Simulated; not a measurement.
**Li started in the widest void in zincblende CuCl, 65 atoms, charge +1**

How high is the barrier for this jump? The start is relaxed, a band joins it to the far end, and PBEsol and HSE06 are the levels used.

All numbers are computed with an electronic-structure code (PAW, plane waves).

## 1. Starting point

65 atoms (32 Cu, 32 Cl, 1 Li); a = 10.579 Å, b = 10.579 Å, c = 10.579 Å, α = 90.00°, β = 90.00°, γ = 90.00°. All atoms were shaken off their sites by about 0.02 Å along each axis. Defect site 1: (0.500, 0.500, 0.750).

The runs, in order: (2) PBEsol relaxation at the single k point (¼, ¼, ¼), on 1 × NVIDIA GB200 with 8 threads of Arm Neoverse-V2; (3) HSE06 single point at the single k point (¼, ¼, ¼), on 1 × NVIDIA GB200 with 8 threads of Arm Neoverse-V2; (4) PBEsol band at the single k point (¼, ¼, ¼), on 1 × NVIDIA GB200 with 8 threads of Arm Neoverse-V2; (5) HSE06 single point at the single k point (¼, ¼, ¼), on 1 × NVIDIA GB200 with 8 threads of Arm Neoverse-V2.

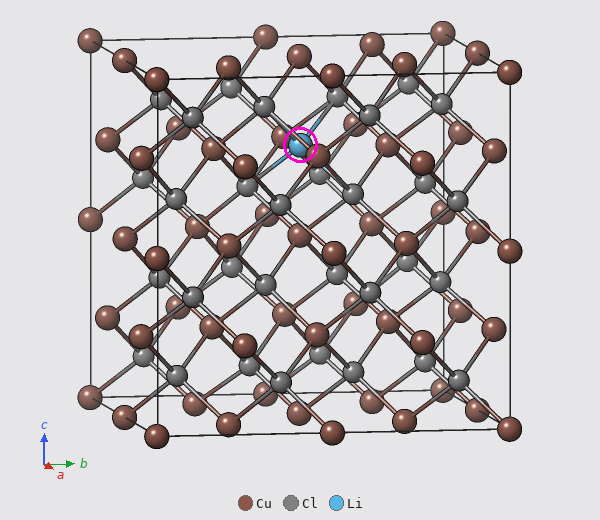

Start, viewed slightly off an axis; copper brown, chlorine grey, lithium blue. Rings mark the defect. Atoms on faces are repeated.

## 2. Relaxing the atoms with PBEsol

Contents of in.yaml:

```yaml
crystal:
  lattice:
    - [10.579374, 0.000000, 0.000000]
    - [0.000000, 10.579374, 0.000000]
    - [0.000000, 0.000000, 10.579374]
  atoms:
    - { symbol: Cu, position: [0.999422, 0.997931, 0.999466] }
    - { symbol: Cu, position: [0.997652, 0.998979, 0.498058] }
    - { symbol: Cu, position: [0.997837, 0.495982, 0.999197] }
    - { symbol: Cu, position: [0.999348, 0.500356, 0.502423] }
    - { symbol: Cu, position: [0.502703, 0.000540, 0.998832] }
    - { symbol: Cu, position: [0.502578, 0.002241, 0.499084] }
    - { symbol: Cu, position: [0.498583, 0.496478, 0.999881] }
    - { symbol: Cu, position: [0.498383, 0.498117, 0.498858] }
    - { symbol: Cu, position: [0.249052, 0.247860, 0.004402] }
    - { symbol: Cu, position: [0.248756, 0.254948, 0.500727] }
    - { symbol: Cu, position: [0.251584, 0.749724, 0.000634] }
    - { symbol: Cu, position: [0.248321, 0.749313, 0.498540] }
    - { symbol: Cu, position: [0.745504, 0.249476, 0.999773] }
    - { symbol: Cu, position: [0.750204, 0.249324, 0.501316] }
    - { symbol: Cu, position: [0.749206, 0.747523, 0.999347] }
    - { symbol: Cu, position: [0.752687, 0.752200, 0.498258] }
    - { symbol: Cu, position: [0.252144, 0.999695, 0.250595] }
    - { symbol: Cu, position: [0.250911, 0.000645, 0.749310] }
    - { symbol: Cu, position: [0.249852, 0.501851, 0.250016] }
    - { symbol: Cu, position: [0.252578, 0.499049, 0.748401] }
    - { symbol: Cu, position: [0.747277, 0.001077, 0.251724] }
    - { symbol: Cu, position: [0.752995, 0.001217, 0.752318] }
    - { symbol: Cu, position: [0.752171, 0.498279, 0.247307] }
    - { symbol: Cu, position: [0.751366, 0.501423, 0.748106] }
    - { symbol: Cu, position: [0.998814, 0.247598, 0.248262] }
    - { symbol: Cu, position: [0.999642, 0.248864, 0.750241] }
    - { symbol: Cu, position: [0.000703, 0.751095, 0.247488] }
    - { symbol: Cu, position: [0.001084, 0.750770, 0.750018] }
    - { symbol: Cu, position: [0.501305, 0.248540, 0.247419] }
    - { symbol: Cu, position: [0.502072, 0.253588, 0.746922] }
    - { symbol: Cu, position: [0.501487, 0.748709, 0.251959] }
    - { symbol: Cu, position: [0.501402, 0.747293, 0.747343] }
    - { symbol: Cl, position: [0.125510, 0.125812, 0.126415] }
    - { symbol: Cl, position: [0.124591, 0.124350, 0.626249] }
    - { symbol: Cl, position: [0.126462, 0.625899, 0.123382] }
    - { symbol: Cl, position: [0.123252, 0.625836, 0.626876] }
    - { symbol: Cl, position: [0.624399, 0.126241, 0.126208] }
    - { symbol: Cl, position: [0.625420, 0.123550, 0.621836] }
    - { symbol: Cl, position: [0.627214, 0.625395, 0.126321] }
    - { symbol: Cl, position: [0.626569, 0.624590, 0.624869] }
    - { symbol: Cl, position: [0.376594, 0.378698, 0.123242] }
    - { symbol: Cl, position: [0.372430, 0.373064, 0.625051] }
    - { symbol: Cl, position: [0.379641, 0.875552, 0.124330] }
    - { symbol: Cl, position: [0.376772, 0.876362, 0.624336] }
    - { symbol: Cl, position: [0.875050, 0.373495, 0.129769] }
    - { symbol: Cl, position: [0.874467, 0.372487, 0.626961] }
    - { symbol: Cl, position: [0.876200, 0.877210, 0.124773] }
    - { symbol: Cl, position: [0.876017, 0.873801, 0.627451] }
    - { symbol: Cl, position: [0.375984, 0.123265, 0.374228] }
    - { symbol: Cl, position: [0.374575, 0.127884, 0.873600] }
    - { symbol: Cl, position: [0.373998, 0.626962, 0.373295] }
    - { symbol: Cl, position: [0.376480, 0.627835, 0.871600] }
    - { symbol: Cl, position: [0.873443, 0.124414, 0.373528] }
    - { symbol: Cl, position: [0.874278, 0.123613, 0.876810] }
    - { symbol: Cl, position: [0.877698, 0.626228, 0.376425] }
    - { symbol: Cl, position: [0.873652, 0.625259, 0.872817] }
    - { symbol: Cl, position: [0.125147, 0.376008, 0.371467] }
    - { symbol: Cl, position: [0.125605, 0.374018, 0.874514] }
    - { symbol: Cl, position: [0.122879, 0.873387, 0.377332] }
    - { symbol: Cl, position: [0.125150, 0.876435, 0.875067] }
    - { symbol: Cl, position: [0.621662, 0.377927, 0.375324] }
    - { symbol: Cl, position: [0.625876, 0.373175, 0.875076] }
    - { symbol: Cl, position: [0.623456, 0.872682, 0.373166] }
    - { symbol: Cl, position: [0.627717, 0.875720, 0.872281] }
    - { symbol: Li, position: [0.500302, 0.499714, 0.750777] }
  symmetry: { detect: false }
kpoints:
  mp_grid: { grid: [1, 1, 1], shift: [0.25, 0.25, 0.25] }
hamiltonian:
  xc: pbesol
total_charge: 1
scf:
  occupations: { method: fermi_dirac, width: 0.01 }
relax:
  f_tol: 0.03
  max_steps: 80
  escape_saddle: false
  adjacent_minimum: "off"
output:
  forces: true
  eigenvalues: true
  populations: true
  charged_corrections: { epsilon: 7.9 }
```

Launch:

```
$ dft run in.yaml --threads 8 --pin off --max-ram 118750MiB --runs-dir r --events-out ev --progress --plain --backend cuda --devices 0, --max-vram 170GiB
```

Only the run's report was kept, not its log:

```tsv
item	value
plane waves	23031
k points	1
bands	501
electrons	834
SCF iterations of the last step	5
free energy (eV)	-245023.9836
E at zero smearing (eV)	-245023.9836
Fermi energy (eV)	8.438
largest force (eV/Å)	0.029 on atom 43
monopole term (eV)	0.244
```

Run time: 44 s. Hardware: 1 × NVIDIA GB200 with 8 threads of Arm Neoverse-V2, shared host; peak host memory 2 GiB.

The walk, one in 3:

```tsv
accepted step	energy change (eV)	largest force component (eV/Å)	SCF cycles
1	0.000	0.509	8
4	-0.380	0.029	11
7	-0.396	0.074	8
10	-0.429	0.107	7
13	-0.624	0.092	9
16	-0.731	0.111	14
19	-0.779	0.039	11
22	-0.874	0.147	9
25	-1.102	0.175	11
28	-1.288	0.072	14
31	-1.443	0.207	9
34	-1.625	0.030	15
37	-1.663	0.056	10
40	-1.810	0.050	10
43	-1.889	0.037	14
46	-1.929	0.091	13
49	-2.018	0.088	14
52	-2.109	0.028	5
```

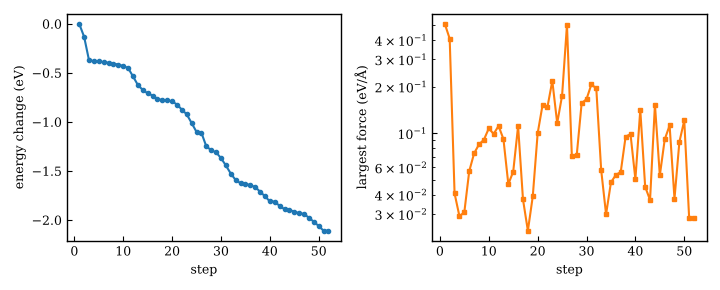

Energy and largest force component along the relaxation.

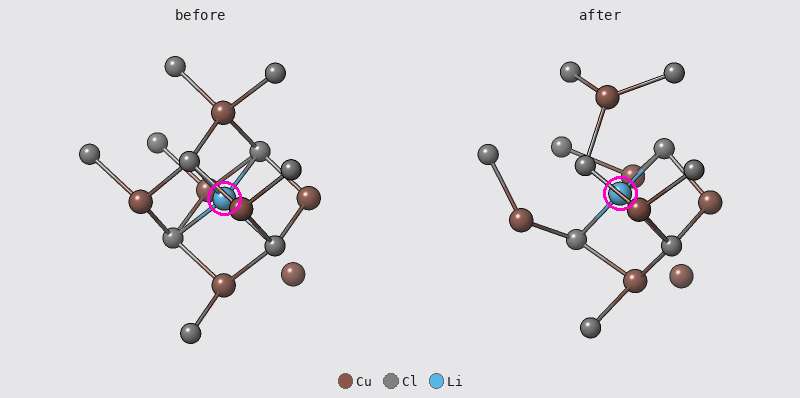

Close-up of the defect before (left) and after (right) the relaxation. The placed atom is ringed.

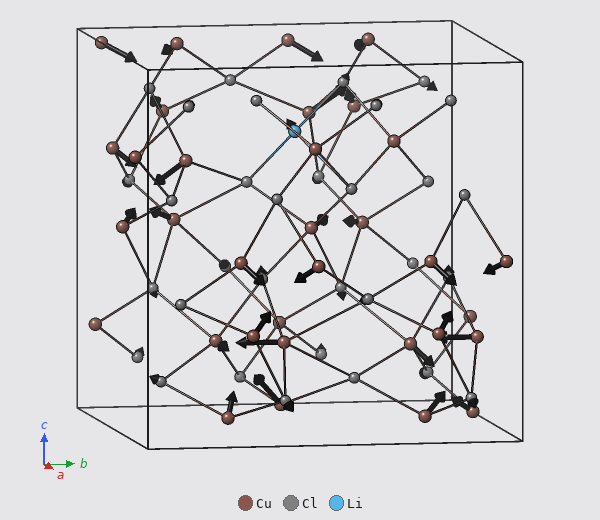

The relaxed cell; black arrows show the larger shifts of the atoms, drawn 1.5 times longer.

Distances from the placed atom Li65:

```tsv
atom	before (Å)	after (Å)	own shift (Å)
Cl62	2.299	2.284	0.163
Cl52	2.278	2.306	0.208
Cl42	2.323	2.328	0.172
Cl40	2.303	2.440	0.142
Cu8	2.665	2.792	0.594
Cu32	2.620	2.801	0.074
Cu24	2.656	2.859	0.143
Cu30	2.604	3.128	0.888
```

At the single k point (¼, ¼, ¼) the filled levels end at 7.705 eV and the empty ones begin at 9.170 eV, a spacing of 1.46 eV.

## 3. HSE06 on the final geometry

Contents of in.yaml:

```yaml
crystal:
  lattice:
    - [10.579374, 0.000000, 0.000000]
    - [0.000000, 10.579374, 0.000000]
    - [0.000000, 0.000000, 10.579374]
  atoms:
    - { symbol: Cu, position: [0.039893, 0.057510, 0.966293] }
    - { symbol: Cu, position: [0.972939, 0.961556, 0.472157] }
    - { symbol: Cu, position: [0.032676, 0.556296, 0.961599] }
    - { symbol: Cu, position: [0.974841, 0.460466, 0.469308] }
    - { symbol: Cu, position: [0.521206, 0.957303, 0.027273] }
    - { symbol: Cu, position: [0.466528, 0.033404, 0.527699] }
    - { symbol: Cu, position: [0.566221, 0.436339, 0.061481] }
    - { symbol: Cu, position: [0.461689, 0.537659, 0.514300] }
    - { symbol: Cu, position: [0.225803, 0.223728, 0.980618] }
    - { symbol: Cu, position: [0.279648, 0.204812, 0.523086] }
    - { symbol: Cu, position: [0.195537, 0.739437, 0.977883] }
    - { symbol: Cu, position: [0.267358, 0.710099, 0.503577] }
    - { symbol: Cu, position: [0.736649, 0.263302, 0.047737] }
    - { symbol: Cu, position: [0.792921, 0.287571, 0.461957] }
    - { symbol: Cu, position: [0.712966, 0.793364, 0.039270] }
    - { symbol: Cu, position: [0.795223, 0.793483, 0.456200] }
    - { symbol: Cu, position: [0.246891, 0.001895, 0.247233] }
    - { symbol: Cu, position: [0.275106, 0.042775, 0.714242] }
    - { symbol: Cu, position: [0.253814, 0.491704, 0.242687] }
    - { symbol: Cu, position: [0.205258, 0.579789, 0.788938] }
    - { symbol: Cu, position: [0.752790, 0.924908, 0.250463] }
    - { symbol: Cu, position: [0.756711, 0.011929, 0.743152] }
    - { symbol: Cu, position: [0.745012, 0.411046, 0.245773] }
    - { symbol: Cu, position: [0.758875, 0.492456, 0.754864] }
    - { symbol: Cu, position: [0.968927, 0.286982, 0.288410] }
    - { symbol: Cu, position: [0.024393, 0.223288, 0.780661] }
    - { symbol: Cu, position: [0.966376, 0.782376, 0.284132] }
    - { symbol: Cu, position: [0.020825, 0.734882, 0.782951] }
    - { symbol: Cu, position: [0.531306, 0.269448, 0.229255] }
    - { symbol: Cu, position: [0.455999, 0.204014, 0.697242] }
    - { symbol: Cu, position: [0.529646, 0.789298, 0.210226] }
    - { symbol: Cu, position: [0.498487, 0.751027, 0.742199] }
    - { symbol: Cl, position: [0.119007, 0.138442, 0.143208] }
    - { symbol: Cl, position: [0.104697, 0.119665, 0.610380] }
    - { symbol: Cl, position: [0.119734, 0.628490, 0.141350] }
    - { symbol: Cl, position: [0.106037, 0.623967, 0.609263] }
    - { symbol: Cl, position: [0.631109, 0.104283, 0.135858] }
    - { symbol: Cl, position: [0.637595, 0.131682, 0.613402] }
    - { symbol: Cl, position: [0.638221, 0.619006, 0.136138] }
    - { symbol: Cl, position: [0.622624, 0.614135, 0.632376] }
    - { symbol: Cl, position: [0.370663, 0.364591, 0.114406] }
    - { symbol: Cl, position: [0.360614, 0.384113, 0.626965] }
    - { symbol: Cl, position: [0.352415, 0.868410, 0.114818] }
    - { symbol: Cl, position: [0.368348, 0.866990, 0.619265] }
    - { symbol: Cl, position: [0.898919, 0.385529, 0.109095] }
    - { symbol: Cl, position: [0.884708, 0.366129, 0.638793] }
    - { symbol: Cl, position: [0.897349, 0.882003, 0.105987] }
    - { symbol: Cl, position: [0.877041, 0.867740, 0.639191] }
    - { symbol: Cl, position: [0.384450, 0.129459, 0.354559] }
    - { symbol: Cl, position: [0.384972, 0.120406, 0.881967] }
    - { symbol: Cl, position: [0.382607, 0.631260, 0.346961] }
    - { symbol: Cl, position: [0.381265, 0.638097, 0.887726] }
    - { symbol: Cl, position: [0.867410, 0.112831, 0.364015] }
    - { symbol: Cl, position: [0.859669, 0.134730, 0.884692] }
    - { symbol: Cl, position: [0.865584, 0.612591, 0.368630] }
    - { symbol: Cl, position: [0.856368, 0.635681, 0.877731] }
    - { symbol: Cl, position: [0.144730, 0.367914, 0.381395] }
    - { symbol: Cl, position: [0.131958, 0.383877, 0.870853] }
    - { symbol: Cl, position: [0.139374, 0.869117, 0.378474] }
    - { symbol: Cl, position: [0.134229, 0.900941, 0.856699] }
    - { symbol: Cl, position: [0.607921, 0.379082, 0.397700] }
    - { symbol: Cl, position: [0.630975, 0.359099, 0.871491] }
    - { symbol: Cl, position: [0.607163, 0.876358, 0.392568] }
    - { symbol: Cl, position: [0.626597, 0.878674, 0.860686] }
    - { symbol: Li, position: [0.489245, 0.488113, 0.772090] }
  symmetry: { detect: false }
kpoints:
  mp_grid: { grid: [1, 1, 1], shift: [0.25, 0.25, 0.25] }
hamiltonian:
  xc: hse06
total_charge: 1
scf:
  occupations: { method: fermi_dirac, width: 0.01 }
output:
  forces: true
  eigenvalues: true
  populations: true
  charged_corrections: { epsilon: 7.9 }
  eigenstates: { kpoints: [[0.25, 0.25, 0.25]], e_range: [-6.0, 6.0], localisation: true }
```

Launch:

```
$ dft run in.yaml --threads 8 --pin off --max-ram 118750MiB --runs-dir r --events-out ev --progress --plain --backend cuda --devices 0, --max-vram 170GiB
```

From the report of the run (the log itself wasn't saved):

```tsv
item	value
plane waves	23031
k points	1
bands	501
electrons	834
SCF iterations	26
outer exchange loops	3
free energy (eV)	-246788.5495
E at zero smearing (eV)	-246788.5495
Fermi energy (eV)	8.107
largest force (eV/Å)	0.432 on atom 16
monopole term (eV)	0.244
```

It took 29 s on 1 × NVIDIA GB200 with 8 threads of Arm Neoverse-V2, shared host; peak host memory 4.4 GiB.

Spacing of the frontier levels at the single k point (¼, ¼, ¼): 2.99 eV (6.615 to 9.600 eV).

The states next to the gap (eigenstates.tsv), from the top filled level:

```tsv
level (eV)	spin	filling	atoms sharing it	main element	its share	largest atom
-0.18	both	2.00	18.1	Cu	0.75	Cu22 (0.17)
-0.14	both	2.00	19.1	Cu	0.73	Cu17 (0.15)
-0.10	both	2.00	18.7	Cu	0.74	Cu19 (0.17)
-0.05	both	2.00	18.8	Cu	0.73	Cu19 (0.16)
-0.04	both	2.00	23.4	Cu	0.70	Cu17 (0.11)
0.00	both	2.00	24.0	Cu	0.70	Cu17 (0.13)
2.99	both	0.00	21.3	Cu	0.67	Cu7 (0.10)
3.13	both	0.00	39.1	Cu	0.66	–
```

The largest force by HSE06 is 0.43 eV/Å, on Cu16: the geometry is not this level's minimum.

(Continued in part 2 of 2.)
